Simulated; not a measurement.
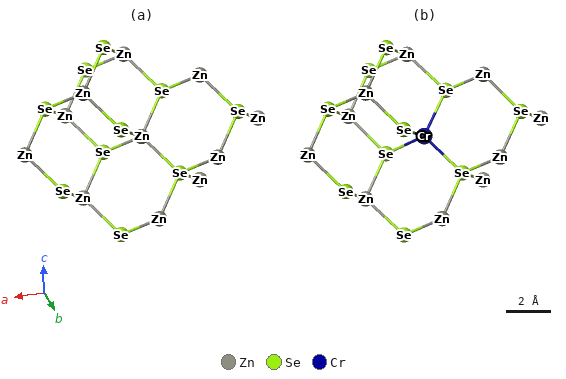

Left: perfect ZnSe. Right: the same region with one point defect, after relaxing the atoms in a supercell of 64 sites. A ball-and-stick model of the atoms within 6.0 Å of one point, in a slice 5.0 Å thick across the line of sight, seen from a free direction.

Method: DFT, PBEsol, PAW, plane waves. Set-up: plane-wave cutoff 420 eV; k-point mesh 1 × 1 × 1; mesh shifted by (0.25, 0.25, 0.25); collinear spin. Fermi-Dirac smearing of 0.01 eV. The axes drawn are those of the host's conventional cell.

Which defect is it?

Answer. A zinc atom is replaced by chromium.

The charge state of the cell is 0.

What does the relaxation do around it?

Answer. In the host the Zn atom has 4 Se at 2.44 Å; the Cr atom ends with 4 Se at 2.45 to 2.48 Å. Of the host's atoms, a selenium atom moves furthest from its site, by 0.06 Å. The cell's net moment is 4.00 μB.

Cost: the PBEsol relaxation behind this (64 atoms in its input) took 11 s on one NVIDIA GB200 GPU, with 8 threads of Arm Neoverse V2. The machine was shared with other jobs. The program was a development build.
